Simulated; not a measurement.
## Run report: AlSiH$_{3}$ClOF, molecular dynamics (part 1 of 2)

- system: AlSiH$_{3}$ClOF
- method: RKS PBE0-D4/6-31G

It belongs to a series of runs on one base structure; here: dynamics from the start.

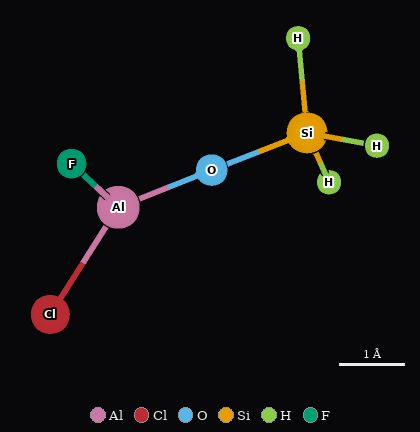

The starting structure (ball-and-stick view, seen at a tilt). Sticks mark near contacts.

**Summary**

```tsv
quantity	value
outcome	finished
mean temperature over the second half	835 K
trajectory	150 steps, 37.5 fs
ensemble	nvt_nose_hoover
temperature in the input	1500.0 K
time step	0.25 fs
potential energy (last step)	−31795.3797 eV
mean-field energy (last step)	−31795.2257 eV
largest force (length of the vector) (last step)	2.185 eV/Å
hardware	1 thread of Intel Xeon @ 2.90GHz (Ice Lake), 192 GiB of memory available, shared host
wall time	7.8 min
peak memory	0.15 GiB
```

So short a trajectory is not equilibrated. The mean temperature stays far from the 1500 K of the thermostat over the second half: the run isn't equilibrated.

**The input**
```yaml
crystal:
  periodic: [false, false, false]
  atoms:
    - { symbol: Al, position_ang: [-0.128854, 0.01757, 0.093585] }
    - { symbol: Cl, position_ang: [-0.190195, 0.315611, 2.235343] }
    - { symbol: O, position_ang: [1.151396, -0.765573, -0.642845] }
    - { symbol: Si, position_ang: [2.459281, -1.551679, -1.389729] }
    - { symbol: H, position_ang: [1.946787, -2.73192, -2.163962] }
    - { symbol: H, position_ang: [3.143, -0.591161, -2.320199] }
    - { symbol: H, position_ang: [3.425838, -2.016334, -0.338246] }
    - { symbol: F, position_ang: [-1.443353, 0.621987, -0.789047] }
basis:
  gaussian: { orbitals: "6-31G" }
hamiltonian:
  xc: pbe0
  dispersion: d4
md:
  timestep: 0.25
  n_steps: 150
  ensemble: nvt_nose_hoover
  temperature: 1500.0
  initial_velocities: maxwell_boltzmann
  seed: 688036
  nose_hoover: { tau: 100.0, chain_length: 5 }
```

Launched with:
```bash
dft run input.yaml --threads 1 --pin off --max-ram 2048MiB --backend cpu --events-out ev --progress --plain --runs-dir out
```

**What the program printed**
```
Engine: dft, x86_64-unknown-linux-gnu
Functional definition: PBE0
  parameter a = 0.25
  parameter kappa = 0.804
  parameter beta = 0.06672455060314922
  exchange = (1 - a)*pbe_x(kappa = kappa, mu = beta*pi^2/3) + a*exact_x
  correlation = pbe_c(beta = beta)
731 factors; integrals over basis functions are off by at most 1.6e-4 eV
mean field evaluation 1: about -31788.8975 eV, gradient 6.2e1 eV
mean field evaluation 2: about -31771.7459 eV, gradient 1.1e2 eV
mean field evaluation 4: about -31795.7007 eV, gradient 6.4e0 eV
mean field evaluation 8: about -31795.8223 eV, gradient 5.3e-2 eV
mean field -31795.82227835 eV, -1168.4749167470 hartree, gradient 1.6e-5 eV, S^2 0.000000; 0 other end points of the search recorded, 0 dependent functions left out
the calculation of the forces begins
reference -31795.82231565 eV, -1168.4749181177 hartree; 32, 32 occupied and 31, 31 virtual orbitals, 731 factors
md step     0: t =     0.00 fs  T =  1500.0 K  F+E_penalty+E_count = -31795.97617611 eV  E_kin = 1.163340 eV  conserved = -31794.81283612 eV  (24 SCF iters)
these checks for a lower state are left out or cut short: starts, cluster_reference, orbital_swaps, neighbouring_geometries, increment
731 factors; integrals over basis functions are off by at most 1.6e-4 eV
mean field evaluation 16: about -31795.7691 eV, gradient 3.8e-1 eV
mean field -31795.82106639 eV, -1168.4748722083 hartree, gradient 1.9e-5 eV, S^2 0.000000; 0 other end points of the search recorded, 0 dependent functions left out
the calculation of the forces begins
reference -31795.82110368 eV, -1168.4748735788 hartree; 32, 32 occupied and 31, 31 virtual orbitals, 731 factors
md step     1: t =     0.25 fs  T =  1498.5 K  F+E_penalty+E_count = -31795.97501390 eV  E_kin = 1.162179 eV  conserved = -31794.81283497 eV  (23 SCF iters)
[... from here on the SCF iterations and repeated set-up lines of each step are left out, up to the last step ...]
md step     2: t =     0.50 fs  T =  1493.9 K  F+E_penalty+E_count = -31795.97145246 eV  E_kin = 1.158623 eV  conserved = -31794.81282937 eV  (24 SCF iters)
md step     3: t =     0.75 fs  T =  1486.4 K  F+E_penalty+E_count = -31795.96558527 eV  E_kin = 1.152766 eV  conserved = -31794.81281959 eV  (24 SCF iters)
md step     4: t =     1.00 fs  T =  1476.0 K  F+E_penalty+E_count = -31795.95757109 eV  E_kin = 1.144765 eV  conserved = -31794.81280610 eV  (23 SCF iters)
md step     5: t =     1.25 fs  T =  1463.2 K  F+E_penalty+E_count = -31795.94762648 eV  E_kin = 1.134838 eV  conserved = -31794.81278963 eV  (23 SCF iters)
md step     6: t =     1.50 fs  T =  1448.3 K  F+E_penalty+E_count = -31795.93601575 eV  E_kin = 1.123246 eV  conserved = -31794.81277086 eV  (24 SCF iters)
md step     7: t =     1.75 fs  T =  1431.6 K  F+E_penalty+E_count = -31795.92303942 eV  E_kin = 1.110292 eV  conserved = -31794.81275011 eV  (23 SCF iters)
md step     8: t =     2.00 fs  T =  1413.6 K  F+E_penalty+E_count = -31795.90902333 eV  E_kin = 1.096299 eV  conserved = -31794.81272883 eV  (23 SCF iters)
md step     9: t =     2.25 fs  T =  1394.6 K  F+E_penalty+E_count = -31795.89430385 eV  E_kin = 1.081603 eV  conserved = -31794.81270800 eV  (23 SCF iters)
md step    10: t =     2.50 fs  T =  1375.2 K  F+E_penalty+E_count = -31795.87921439 eV  E_kin = 1.066537 eV  conserved = -31794.81268789 eV  (23 SCF iters)
md step    11: t =     2.75 fs  T =  1355.7 K  F+E_penalty+E_count = -31795.86407353 eV  E_kin = 1.051420 eV  conserved = -31794.81266902 eV  (23 SCF iters)
md step    12: t =     3.00 fs  T =  1336.5 K  F+E_penalty+E_count = -31795.84917452 eV  E_kin = 1.036542 eV  conserved = -31794.81265342 eV  (23 SCF iters)
md step    13: t =     3.25 fs  T =  1318.0 K  F+E_penalty+E_count = -31795.83477065 eV  E_kin = 1.022159 eV  conserved = -31794.81264020 eV  (23 SCF iters)
md step    14: t =     3.50 fs  T =  1300.3 K  F+E_penalty+E_count = -31795.82107198 eV  E_kin = 1.008478 eV  conserved = -31794.81263040 eV  (23 SCF iters)
md step    15: t =     3.75 fs  T =  1283.8 K  F+E_penalty+E_count = -31795.80823652 eV  E_kin = 0.995660 eV  conserved = -31794.81262373 eV  (23 SCF iters)
md step    16: t =     4.00 fs  T =  1268.5 K  F+E_penalty+E_count = -31795.79636933 eV  E_kin = 0.983807 eV  conserved = -31794.81262065 eV  (23 SCF iters)
md step    17: t =     4.25 fs  T =  1254.5 K  F+E_penalty+E_count = -31795.78552025 eV  E_kin = 0.972972 eV  conserved = -31794.81262028 eV  (23 SCF iters)
md step    18: t =     4.50 fs  T =  1241.9 K  F+E_penalty+E_count = -31795.77568915 eV  E_kin = 0.963153 eV  conserved = -31794.81262344 eV  (23 SCF iters)
md step    19: t =     4.75 fs  T =  1230.5 K  F+E_penalty+E_count = -31795.76682690 eV  E_kin = 0.954303 eV  conserved = -31794.81262912 eV  (23 SCF iters)
md step    20: t =     5.00 fs  T =  1220.2 K  F+E_penalty+E_count = -31795.75884382 eV  E_kin = 0.946331 eV  conserved = -31794.81263683 eV  (26 SCF iters)
md step    21: t =     5.25 fs  T =  1210.9 K  F+E_penalty+E_count = -31795.75161652 eV  E_kin = 0.939116 eV  conserved = -31794.81264613 eV  (23 SCF iters)
md step    22: t =     5.50 fs  T =  1202.4 K  F+E_penalty+E_count = -31795.74499582 eV  E_kin = 0.932508 eV  conserved = -31794.81265672 eV  (23 SCF iters)
md step    23: t =     5.75 fs  T =  1194.4 K  F+E_penalty+E_count = -31795.73881390 eV  E_kin = 0.926341 eV  conserved = -31794.81266773 eV  (23 SCF iters)
md step    24: t =     6.00 fs  T =  1186.8 K  F+E_penalty+E_count = -31795.73289327 eV  E_kin = 0.920436 eV  conserved = -31794.81267914 eV  (23 SCF iters)
md step    25: t =     6.25 fs  T =  1179.3 K  F+E_penalty+E_count = -31795.72705189 eV  E_kin = 0.914614 eV  conserved = -31794.81269017 eV  (23 SCF iters)
md step    26: t =     6.50 fs  T =  1171.7 K  F+E_penalty+E_count = -31795.72111068 eV  E_kin = 0.908694 eV  conserved = -31794.81270073 eV  (23 SCF iters)
md step    27: t =     6.75 fs  T =  1163.7 K  F+E_penalty+E_count = -31795.71489773 eV  E_kin = 0.902506 eV  conserved = -31794.81271056 eV  (23 SCF iters)
md step    28: t =     7.00 fs  T =  1155.2 K  F+E_penalty+E_count = -31795.70825285 eV  E_kin = 0.895889 eV  conserved = -31794.81271946 eV  (23 SCF iters)
md step    29: t =     7.25 fs  T =  1145.9 K  F+E_penalty+E_count = -31795.70103173 eV  E_kin = 0.888699 eV  conserved = -31794.81272758 eV  (23 SCF iters)
md step    30: t =     7.50 fs  T =  1135.7 K  F+E_penalty+E_count = -31795.69310784 eV  E_kin = 0.880810 eV  conserved = -31794.81273410 eV  (23 SCF iters)
md step    31: t =     7.75 fs  T =  1124.5 K  F+E_penalty+E_count = -31795.68437753 eV  E_kin = 0.872118 eV  conserved = -31794.81273896 eV  (23 SCF iters)
md step    32: t =     8.00 fs  T =  1112.2 K  F+E_penalty+E_count = -31795.67476264 eV  E_kin = 0.862546 eV  conserved = -31794.81274217 eV  (23 SCF iters)
md step    33: t =     8.25 fs  T =  1098.6 K  F+E_penalty+E_count = -31795.66421355 eV  E_kin = 0.852044 eV  conserved = -31794.81274341 eV  (24 SCF iters)
md step    34: t =     8.50 fs  T =  1083.9 K  F+E_penalty+E_count = -31795.65271339 eV  E_kin = 0.840595 eV  conserved = -31794.81274248 eV  (23 SCF iters)
md step    35: t =     8.75 fs  T =  1067.9 K  F+E_penalty+E_count = -31795.64028154 eV  E_kin = 0.828219 eV  conserved = -31794.81273910 eV  (23 SCF iters)
md step    36: t =     9.00 fs  T =  1050.8 K  F+E_penalty+E_count = -31795.62697745 eV  E_kin = 0.814976 eV  conserved = -31794.81273306 eV  (23 SCF iters)
md step    37: t =     9.25 fs  T =  1032.8 K  F+E_penalty+E_count = -31795.61290361 eV  E_kin = 0.800968 eV  conserved = -31794.81272422 eV  (23 SCF iters)
md step    38: t =     9.50 fs  T =  1013.9 K  F+E_penalty+E_count = -31795.59820761 eV  E_kin = 0.786342 eV  conserved = -31794.81271253 eV  (23 SCF iters)
md step    39: t =     9.75 fs  T =   994.5 K  F+E_penalty+E_count = -31795.58308221 eV  E_kin = 0.771293 eV  conserved = -31794.81269773 eV  (23 SCF iters)
md step    40: t =    10.00 fs  T =   974.9 K  F+E_penalty+E_count = -31795.56776513 eV  E_kin = 0.756055 eV  conserved = -31794.81268103 eV  (23 SCF iters)
md step    41: t =    10.25 fs  T =   955.3 K  F+E_penalty+E_count = -31795.55253138 eV  E_kin = 0.740906 eV  conserved = -31794.81266199 eV  (23 SCF iters)
md step    42: t =    10.50 fs  T =   936.3 K  F+E_penalty+E_count = -31795.53768880 eV  E_kin = 0.726151 eV  conserved = -31794.81264167 eV  (22 SCF iters)
md step    43: t =    10.75 fs  T =   918.2 K  F+E_penalty+E_count = -31795.52356567 eV  E_kin = 0.712117 eV  conserved = -31794.81262111 eV  (26 SCF iters)
md step    44: t =    11.00 fs  T =   901.5 K  F+E_penalty+E_count = -31795.51049613 eV  E_kin = 0.699139 eV  conserved = -31794.81260069 eV  (22 SCF iters)
md step    45: t =    11.25 fs  T =   886.5 K  F+E_penalty+E_count = -31795.49880577 eV  E_kin = 0.687541 eV  conserved = -31794.81258192 eV  (22 SCF iters)
md step    46: t =    11.50 fs  T =   873.7 K  F+E_penalty+E_count = -31795.48879236 eV  E_kin = 0.677620 eV  conserved = -31794.81256594 eV  (22 SCF iters)
md step    47: t =    11.75 fs  T =   863.4 K  F+E_penalty+E_count = -31795.48070823 eV  E_kin = 0.669626 eV  conserved = -31794.81255385 eV  (23 SCF iters)
md step    48: t =    12.00 fs  T =   855.8 K  F+E_penalty+E_count = -31795.47474352 eV  E_kin = 0.663750 eV  conserved = -31794.81254653 eV  (23 SCF iters)
md step    49: t =    12.25 fs  T =   851.1 K  F+E_penalty+E_count = -31795.47101227 eV  E_kin = 0.660105 eV  conserved = -31794.81254460 eV  (23 SCF iters)
md step    50: t =    12.50 fs  T =   849.3 K  F+E_penalty+E_count = -31795.46954274 eV  E_kin = 0.658719 eV  conserved = -31794.81254836 eV  (23 SCF iters)
md step    51: t =    12.75 fs  T =   850.4 K  F+E_penalty+E_count = -31795.47027262 eV  E_kin = 0.659531 eV  conserved = -31794.81255735 eV  (22 SCF iters)
md step    52: t =    13.00 fs  T =   854.1 K  F+E_penalty+E_count = -31795.47305219 eV  E_kin = 0.662391 eV  conserved = -31794.81257217 eV  (22 SCF iters)
md step    53: t =    13.25 fs  T =   860.1 K  F+E_penalty+E_count = -31795.47764806 eV  E_kin = 0.667067 eV  conserved = -31794.81259100 eV  (23 SCF iters)
md step    54: t =    13.50 fs  T =   868.1 K  F+E_penalty+E_count = -31795.48375906 eV  E_kin = 0.673260 eV  conserved = -31794.81261309 eV  (22 SCF iters)
md step    55: t =    13.75 fs  T =   877.6 K  F+E_penalty+E_count = -31795.49103118 eV  E_kin = 0.680616 eV  conserved = -31794.81263720 eV  (23 SCF iters)
md step    56: t =    14.00 fs  T =   888.1 K  F+E_penalty+E_count = -31795.49907714 eV  E_kin = 0.688750 eV  conserved = -31794.81266176 eV  (23 SCF iters)
md step    57: t =    14.25 fs  T =   899.0 K  F+E_penalty+E_count = -31795.50749788 eV  E_kin = 0.697265 eV  conserved = -31794.81268574 eV  (23 SCF iters)
md step    58: t =    14.50 fs  T =   910.0 K  F+E_penalty+E_count = -31795.51590240 eV  E_kin = 0.705770 eV  conserved = -31794.81270818 eV  (23 SCF iters)
md step    59: t =    14.75 fs  T =   920.5 K  F+E_penalty+E_count = -31795.52392602 eV  E_kin = 0.713902 eV  conserved = -31794.81272768 eV  (23 SCF iters)
md step    60: t =    15.00 fs  T =   930.1 K  F+E_penalty+E_count = -31795.53124790 eV  E_kin = 0.721341 eV  conserved = -31794.81274374 eV  (23 SCF iters)
md step    61: t =    15.25 fs  T =   938.4 K  F+E_penalty+E_count = -31795.53760267 eV  E_kin = 0.727821 eV  conserved = -31794.81275563 eV  (23 SCF iters)
md step    62: t =    15.50 fs  T =   945.3 K  F+E_penalty+E_count = -31795.54279011 eV  E_kin = 0.733144 eV  conserved = -31794.81276298 eV  (23 SCF iters)
md step    63: t =    15.75 fs  T =   950.5 K  F+E_penalty+E_count = -31795.54668041 eV  E_kin = 0.737178 eV  conserved = -31794.81276587 eV  (24 SCF iters)
md step    64: t =    16.00 fs  T =   954.0 K  F+E_penalty+E_count = -31795.54921523 eV  E_kin = 0.739865 eV  conserved = -31794.81276439 eV  (23 SCF iters)
md step    65: t =    16.25 fs  T =   955.7 K  F+E_penalty+E_count = -31795.55040603 eV  E_kin = 0.741215 eV  conserved = -31794.81275892 eV  (22 SCF iters)
md step    66: t =    16.50 fs  T =   955.8 K  F+E_penalty+E_count = -31795.55032880 eV  E_kin = 0.741305 eV  conserved = -31794.81274984 eV  (25 SCF iters)
md step    67: t =    16.75 fs  T =   954.5 K  F+E_penalty+E_count = -31795.54911677 eV  E_kin = 0.740267 eV  conserved = -31794.81273782 eV  (22 SCF iters)
md step    68: t =    17.00 fs  T =   951.9 K  F+E_penalty+E_count = -31795.54695050 eV  E_kin = 0.738279 eV  conserved = -31794.81272362 eV  (22 SCF iters)
md step    69: t =    17.25 fs  T =   948.4 K  F+E_penalty+E_count = -31795.54404659 eV  E_kin = 0.735558 eV  conserved = -31794.81270800 eV  (22 SCF iters)
md step    70: t =    17.50 fs  T =   944.3 K  F+E_penalty+E_count = -31795.54064538 eV  E_kin = 0.732344 eV  conserved = -31794.81269179 eV  (22 SCF iters)
md step    71: t =    17.75 fs  T =   939.8 K  F+E_penalty+E_count = -31795.53699779 eV  E_kin = 0.728885 eV  conserved = -31794.81267549 eV  (22 SCF iters)
md step    72: t =    18.00 fs  T =   935.4 K  F+E_penalty+E_count = -31795.53335382 eV  E_kin = 0.725432 eV  conserved = -31794.81266049 eV  (23 SCF iters)
md step    73: t =    18.25 fs  T =   931.2 K  F+E_penalty+E_count = -31795.52994861 eV  E_kin = 0.722218 eV  conserved = -31794.81264716 eV  (23 SCF iters)
md step    74: t =    18.50 fs  T =   927.7 K  F+E_penalty+E_count = -31795.52699292 eV  E_kin = 0.719455 eV  conserved = -31794.81263607 eV  (23 SCF iters)
md step    75: t =    18.75 fs  T =   924.9 K  F+E_penalty+E_count = -31795.52466375 eV  E_kin = 0.717318 eV  conserved = -31794.81262765 eV  (24 SCF iters)
md step    76: t =    19.00 fs  T =   923.1 K  F+E_penalty+E_count = -31795.52309739 eV  E_kin = 0.715944 eV  conserved = -31794.81262219 eV  (23 SCF iters)
md step    77: t =    19.25 fs  T =   922.5 K  F+E_penalty+E_count = -31795.52238502 eV  E_kin = 0.715424 eV  conserved = -31794.81261981 eV  (23 SCF iters)
md step    78: t =    19.50 fs  T =   922.9 K  F+E_penalty+E_count = -31795.52257063 eV  E_kin = 0.715803 eV  conserved = -31794.81262041 eV  (23 SCF iters)
md step    79: t =    19.75 fs  T =   924.6 K  F+E_penalty+E_count = -31795.52365173 eV  E_kin = 0.717078 eV  conserved = -31794.81262385 eV  (23 SCF iters)
md step    80: t =    20.00 fs  T =   927.3 K  F+E_penalty+E_count = -31795.52558177 eV  E_kin = 0.719204 eV  conserved = -31794.81262976 eV  (23 SCF iters)
md step    81: t =    20.25 fs  T =   931.1 K  F+E_penalty+E_count = -31795.52827503 eV  E_kin = 0.722095 eV  conserved = -31794.81263782 eV  (22 SCF iters)
md step    82: t =    20.50 fs  T =   935.6 K  F+E_penalty+E_count = -31795.53161214 eV  E_kin = 0.725633 eV  conserved = -31794.81264753 eV  (23 SCF iters)
md step    83: t =    20.75 fs  T =   940.8 K  F+E_penalty+E_count = -31795.53544710 eV  E_kin = 0.729671 eV  conserved = -31794.81265858 eV  (23 SCF iters)
md step    84: t =    21.00 fs  T =   946.5 K  F+E_penalty+E_count = -31795.53961409 eV  E_kin = 0.734046 eV  conserved = -31794.81267063 eV  (23 SCF iters)
md step    85: t =    21.25 fs  T =   952.3 K  F+E_penalty+E_count = -31795.54393367 eV  E_kin = 0.738578 eV  conserved = -31794.81268275 eV  (23 SCF iters)
md step    86: t =    21.50 fs  T =   958.1 K  F+E_penalty+E_count = -31795.54822074 eV  E_kin = 0.743082 eV  conserved = -31794.81269496 eV  (23 SCF iters)
md step    87: t =    21.75 fs  T =   963.7 K  F+E_penalty+E_count = -31795.55228895 eV  E_kin = 0.747373 eV  conserved = -31794.81270686 eV  (23 SCF iters)
md step    88: t =    22.00 fs  T =   968.7 K  F+E_penalty+E_count = -31795.55595613 eV  E_kin = 0.751268 eV  conserved = -31794.81271816 eV  (26 SCF iters)
md step    89: t =    22.25 fs  T =   973.0 K  F+E_penalty+E_count = -31795.55904866 eV  E_kin = 0.754593 eV  conserved = -31794.81272869 eV  (23 SCF iters)
md step    90: t =    22.50 fs  T =   976.3 K  F+E_penalty+E_count = -31795.56140494 eV  E_kin = 0.757188 eV  conserved = -31794.81273826 eV  (23 SCF iters)
md step    91: t =    22.75 fs  T =   978.5 K  F+E_penalty+E_count = -31795.56287909 eV  E_kin = 0.758906 eV  conserved = -31794.81274696 eV  (22 SCF iters)
md step    92: t =    23.00 fs  T =   979.4 K  F+E_penalty+E_count = -31795.56334281 eV  E_kin = 0.759618 eV  conserved = -31794.81275403 eV  (23 SCF iters)
md step    93: t =    23.25 fs  T =   978.9 K  F+E_penalty+E_count = -31795.56269014 eV  E_kin = 0.759220 eV  conserved = -31794.81275959 eV  (23 SCF iters)
md step    94: t =    23.50 fs  T =   976.9 K  F+E_penalty+E_count = -31795.56083960 eV  E_kin = 0.757628 eV  conserved = -31794.81276338 eV  (22 SCF iters)
md step    95: t =    23.75 fs  T =   973.2 K  F+E_penalty+E_count = -31795.55773788 eV  E_kin = 0.754790 eV  conserved = -31794.81276525 eV  (22 SCF iters)
md step    96: t =    24.00 fs  T =   967.9 K  F+E_penalty+E_count = -31795.55336306 eV  E_kin = 0.750683 eV  conserved = -31794.81276480 eV  (23 SCF iters)
md step    97: t =    24.25 fs  T =   961.0 K  F+E_penalty+E_count = -31795.54772864 eV  E_kin = 0.745320 eV  conserved = -31794.81276203 eV  (23 SCF iters)
md step    98: t =    24.50 fs  T =   952.5 K  F+E_penalty+E_count = -31795.54088608 eV  E_kin = 0.738754 eV  conserved = -31794.81275669 eV  (23 SCF iters)
md step    99: t =    24.75 fs  T =   942.6 K  F+E_penalty+E_count = -31795.53292751 eV  E_kin = 0.731075 eV  conserved = -31794.81274867 eV  (23 SCF iters)
md step   100: t =    25.00 fs  T =   931.5 K  F+E_penalty+E_count = -31795.52398653 eV  E_kin = 0.722417 eV  conserved = -31794.81273768 eV  (23 SCF iters)
md step   101: t =    25.25 fs  T =   919.3 K  F+E_penalty+E_count = -31795.51423891 eV  E_kin = 0.712955 eV  conserved = -31794.81272450 eV  (23 SCF iters)
md step   102: t =    25.50 fs  T =   906.3 K  F+E_penalty+E_count = -31795.50389784 eV  E_kin = 0.702902 eV  conserved = -31794.81270915 eV  (23 SCF iters)
md step   103: t =    25.75 fs  T =   892.9 K  F+E_penalty+E_count = -31795.49320978 eV  E_kin = 0.692502 eV  conserved = -31794.81269212 eV  (22 SCF iters)
md step   104: t =    26.00 fs  T =   879.4 K  F+E_penalty+E_count = -31795.48244595 eV  E_kin = 0.682028 eV  conserved = -31794.81267418 eV  (23 SCF iters)
md step   105: t =    26.25 fs  T =   866.2 K  F+E_penalty+E_count = -31795.47189095 eV  E_kin = 0.671762 eV  conserved = -31794.81265608 eV  (22 SCF iters)
md step   106: t =    26.50 fs  T =   853.6 K  F+E_penalty+E_count = -31795.46182991 eV  E_kin = 0.661989 eV  conserved = -31794.81263917 eV  (22 SCF iters)
md step   107: t =    26.75 fs  T =   841.9 K  F+E_penalty+E_count = -31795.45253187 eV  E_kin = 0.652977 eV  conserved = -31794.81262390 eV  (22 SCF iters)
md step   108: t =    27.00 fs  T =   831.6 K  F+E_penalty+E_count = -31795.44423558 eV  E_kin = 0.644964 eV  conserved = -31794.81261155 eV  (22 SCF iters)
md step   109: t =    27.25 fs  T =   822.8 K  F+E_penalty+E_count = -31795.43713311 eV  E_kin = 0.638141 eV  conserved = -31794.81260310 eV  (23 SCF iters)
md step   110: t =    27.50 fs  T =   815.7 K  F+E_penalty+E_count = -31795.43135629 eV  E_kin = 0.632641 eV  conserved = -31794.81259901 eV  (23 SCF iters)
md step   111: t =    27.75 fs  T =   810.4 K  F+E_penalty+E_count = -31795.42696725 eV  E_kin = 0.628525 eV  conserved = -31794.81260010 eV  (26 SCF iters)
```
